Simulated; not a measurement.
## Single-point calculation of BaTiO$_{3}$

The run: single-point calculation of BaTiO$_{3}$ (Pm-3m, 5 atoms in the cell). Method and program: DFT LDA, scalar-relativistic, plane waves, PAW, no spin polarisation.

Figures and captions count atoms from 1; the log counts them from 0 in places.

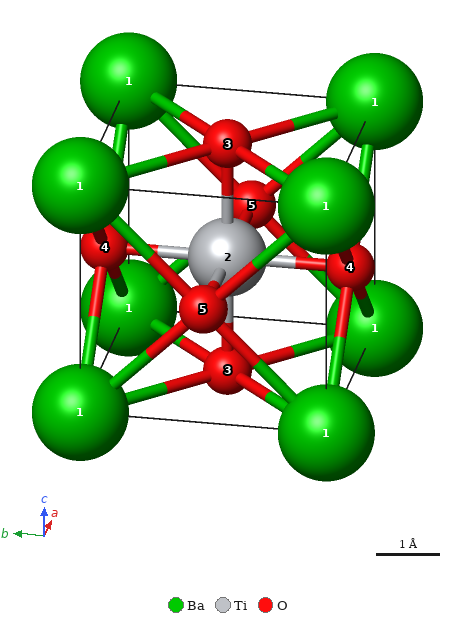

Fig. 1: The structure (ball-and-stick view of the cell of the calculation, seen at an oblique angle; atoms are numbered from 1 in the order of the input).

### Input file
```yaml
crystal:
  lattice:
    - [4.02, 0.0, 0.0]
    - [0.0, 4.02, 0.0]
    - [0.0, 0.0, 4.02]
  atoms:
    - { symbol: Ba, position: [0.0, 0.0, 0.0] }
    - { symbol: Ti, position: [0.5, 0.5, 0.5] }
    - { symbol: O, position: [0.5, 0.5, 0.0] }
    - { symbol: O, position: [0.5, 0.0, 0.5] }
    - { symbol: O, position: [0.0, 0.5, 0.5] }
basis:
  ecutwfc: 420
kpoints:
  mp_grid: { grid: [4, 4, 4] }
hamiltonian:
  xc: lda
scf:
  occupations: { method: gaussian, width: 0.05 }
output:
  forces: true
  stress: true
  eigenvalues: true
```

Machine: 2 threads of Oxide Virtual Turin-like (Zen 5), 32 GiB of memory available, shared host.

Command:
```bash
dft run input.yaml --threads 2 --pin off --max-ram 6144MiB --backend cpu --events-out ev --progress --plain --runs-dir out
```

### Log
```
Engine: dft, x86_64-unknown-linux-gnu
Pseudopotentials: kind: paw
Pseudopotential: Ba, paw, valence charge 10, recommended cutoff 420 eV (normal), Ba.paw
Pseudopotential: Ti, paw, valence charge 12, recommended cutoff 420 eV (normal), Ti.paw
Pseudopotential: O, paw, valence charge 6, recommended cutoff 420 eV (normal), O.paw
Functional definition: SPW92
  exchange = slater_x
  correlation = pw_c
Crystal: 5 atoms, lattice volume = 64.965 Å³
Basis set: ecut = 420 eV, 1309 PW (Γ)
Bands: 25, of which v1, the nominal top of the filled ones, is band 20 counted from 1 (19 counted from 0)
Symmetry: 48 space group operations
Space group: Pm-3m (ITA 221), of the structure as read, at distance tolerance 4.0e-5 Å
k-points: 10 of 64
Non-local potential: Ba, projectors of the file, l = 0: 3, l = 1: 2, l = 2: 2, l = 3: 2
Non-local potential: Ti, projectors of the file, l = 0: 3, l = 1: 2, l = 2: 3, l = 3: 1
Non-local potential: O, projectors of the file, l = 0: 2, l = 1: 2, l = 2: 1
PAW form: soft (Blöchl's): semilocal exchange-correlation on the pseudo side does not see the compensation charge
PAW frozen core: Ba, regenerated for the run's functional, and the local potential with it (the file was generated under x = pbe(κ = 0.804, μ = 0.2195149727645171), c = pbe(β = 0.06672455060314922))
PAW frozen core: Ti, regenerated for the run's functional, and the local potential with it (the file was generated under x = pbe(κ = 0.804, μ = 0.2195149727645171), c = pbe(β = 0.06672455060314922))
PAW frozen core: O, regenerated for the run's functional, and the local potential with it (the file was generated under x = pbe(κ = 0.804, μ = 0.2195149727645171), c = pbe(β = 0.06672455060314922))
PAW one-centre angular grid: Ba, 194 points (default); XC on 64 Gauss nodes
PAW one-centre angular grid: Ti, 590 points (default); XC on 64 Gauss nodes
PAW one-centre angular grid: O, 110 points (default); XC on 64 Gauss nodes
Initial density: superposition of atomic densities (neutral atoms: chi_scale 0, normalization atom), corrected by the library's trained network
Initial wavefunctions: pseudopotential atomic-orbital guess
Functional: x = slater, c = lda
SCF iter   1: F=—  HF=-9904.376075 eV  |F-HF|=—  |Δ(HF+E_count)|=         —  Δρ=1.84e-2  dr2=2.14e-1  ethr=1.77e-3  ⟨swp⟩=6.5  Hψ=1252  notcnv=0
preconditioner: auto → Resta (q_TF=auto, 2.516 Å⁻¹)  ε∞=6.1  [insulator: Δε(μ)=1.441 eV  Ē_g=11.572 eV  σ=0.050 eV  W_gap=1.00  n_scr=18 (ndim 8)  ℏωp=26.1 eV  f_vac=0.000  D(μ)=0.00/eV (n_scr^D=0)  ε∞_Penn≈6.1]
SCF iter   2: F=—  HF=-9904.336408 eV  |F-HF|=—  |Δ(HF+E_count)|=   3.97e-2  Δρ=5.62e-3  dr2=2.51e-2  ethr=5.36e-4  ⟨swp⟩=2.3  Hψ=446  notcnv=0  defer=9
SCF iter   3: F=—  HF=-9904.332757 eV  |F-HF|=—  |Δ(HF+E_count)|=   3.65e-3  Δρ=2.01e-3  dr2=3.26e-3  ethr=6.28e-5  ⟨swp⟩=1.9  Hψ=256  notcnv=0  defer=10
SCF iter   4: F=—  HF=-9904.332156 eV  |F-HF|=—  |Δ(HF+E_count)|=   6.01e-4  Δρ=1.62e-4  dr2=2.32e-5  ethr=8.16e-6  ⟨swp⟩=1.9  Hψ=313  notcnv=0  defer=10
SCF iter   5: F=—  HF=-9904.332159 eV  |F-HF|=—  |Δ(HF+E_count)|=   2.86e-6  Δρ=3.50e-5  dr2=1.06e-6  ethr=5.81e-8  ⟨swp⟩=2.1  Hψ=394  notcnv=0  defer=10
SCF iter   6: F=-9904.332159 eV  HF=-9904.332159 eV  |F-HF|=3.04e-8  |Δ(HF+E_count)|=   2.97e-7  Δρ=1.04e-5  dr2=4.94e-8  ethr=2.50e-10  ⟨swp⟩=9.5  Hψ=1365  notcnv=0
SCF 1 converged in 6 iterations: F = -9904.332159 eV  dr2 = 4.94e-8
  greatest PAW one-centre occupation: 0.999 electrons in one spin orbital (limit 2), on the Ti atom at site 1 (counted from 0), in its partial waves of l = 0
```

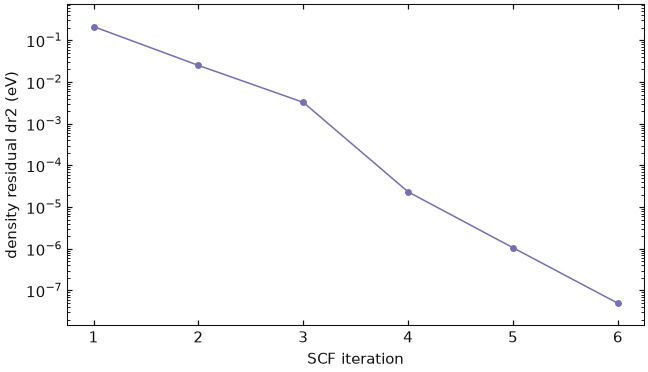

Fig. 2: Convergence of the self-consistent field: density residual dr2 against the SCF iteration. The residual falls at every step.

```
SCF converged after 6 iterations
Free energy (F): -9904.332159 eV
Harris-Foulkes:  -9904.332159 eV  (|F-HF|=3.04e-8)
Internal energy: -9904.332159 eV  (E = F + TS)
E sigma→0 (E₀):  -9904.332159 eV
Fermi energy:    10.581773 eV
--- Per-component energies (eV) ---
  E_band       = -157.872963
  E_kinetic    = 962.800077
  E_local      = -2113.192723  (includes V_loc(G=0)·N_el)
  E_nonlocal   = 215.702085
  E_hartree    = 816.555014
  E_xc         = -484.281575
  E_vxc        = -541.367022  (∫ρ·V_xc dr)
  E_paw        = -6494.230854  (= ΣΔE_a)
  E_vpaw       = -314.936869  (= ΣTr[D̂ρ^β])
  E_aug_tail   = 0.007446  (compensation charges beyond the density's cutoff)
  E_ewald      = -2808.590858
  E_core_change = 0.899230  (= ΣΔE_core)
  E_smearing   = -0.000000  (= −TS)
  E_closure    = -0.000000  (closes the sum)
  Σ components = -9904.332159   (vs F -9904.332159, Δ=0.00e0)
--- Forces (eV/Å), atoms counted from 1 ---
  atom   1  Ba     0.00000000     0.00000000     0.00000000
  atom   2  Ti     0.00000000    -0.00000000    -0.00000000
  atom   3  O     -0.00000000    -0.00000000     0.00000000
  atom   4  O      0.00000000    -0.00000000    -0.00000000
  atom   5  O      0.00000000    -0.00000000    -0.00000000
  max |Σ_I F_I| component: 1.00e-28 eV/Å
--- Stress (GPa, compression-positive) ---
      -10.876970       0.000000       0.000000
       -0.000000     -10.876970      -0.000000
        0.000000       0.000000     -10.876970
  P = ⅓ Tr σ = -10.8770 GPa (-108.770 kbar)
--- Band table (eV; the first three rows and the last of 10) ---
  k-point 0: bands = ["-46.2643", "-22.7953", "-22.7953", "-22.7953", "-14.8650", "-6.7825", "-6.0718", "-6.0718", "-0.0207", "-0.0207", "-0.0207", "7.4605", "7.4605", "7.4605", "8.6343", "8.6343", "8.6343", "9.6254", "9.6254", "9.6254", "11.4221", "11.4221", "11.4221", "13.6372", "13.6372"]
  k-point 1: bands = ["-46.2639", "-22.8200", "-22.7943", "-22.7943", "-14.8084", "-6.8518", "-6.0546", "-5.9835", "0.0630", "0.0630", "0.1976", "6.6008", "7.2826", "7.2826", "8.1535", "8.1535", "8.2176", "8.5315", "9.2967", "9.2967", "11.4845", "12.3840", "12.3840", "13.6400", "14.8210"]
  k-point 2: bands = ["-46.2635", "-22.8444", "-22.7932", "-22.7932", "-14.7502", "-7.0051", "-6.0372", "-5.7820", "0.1512", "0.1512", "0.4104", "5.7832", "7.0049", "7.0049", "7.8154", "7.8676", "7.9150", "7.9150", "9.0612", "9.0612", "11.5495", "13.1603", "13.1603", "13.6423", "15.6050"]
  k-point 9: bands = ["-46.2619", "-22.8385", "-22.8385", "-22.8385", "-14.6109", "-5.8402", "-5.8402", "-5.8402", "-0.7456", "-0.7456", "-0.7456", "5.2640", "5.9547", "5.9547", "7.3824", "7.3824", "7.3824", "9.7415", "9.7415", "9.7415", "13.8325", "13.8325", "13.8325", "16.4587", "16.4587"]
```

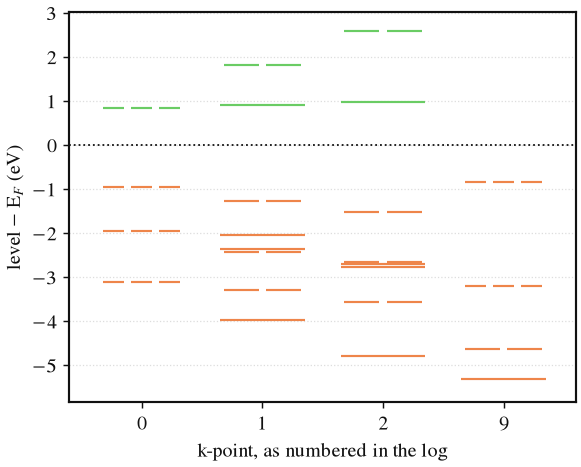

Fig. 3: Kohn–Sham levels near the Fermi level (dotted) at the few k-points that the log prints; levels within 0.02 eV of each other stand side by side. Among these points the highest filled and lowest empty levels are 1.68 eV apart, which is the gap on the mesh.

### Summary

| quantity | value |
| --- | --- |
| outcome | converged |
| space group (tolerance 0.01 Å) | Pm-3m (221) |
| electrons treated | 40 |
| free energy | −9904.3322 eV |
| Fermi energy | 10.582 eV |
| gap on the k-point mesh | 1.68 eV |
| pressure | −10.88 GPa |
| largest force (length of the vector) | under 0.001 eV/Å |
| wall time | 3 s (CPU time 1.6 s) |
| peak memory | 0.36 GiB |

The cell is under a tension of 10.9 GPa at this level, so it is not at its equilibrium volume.
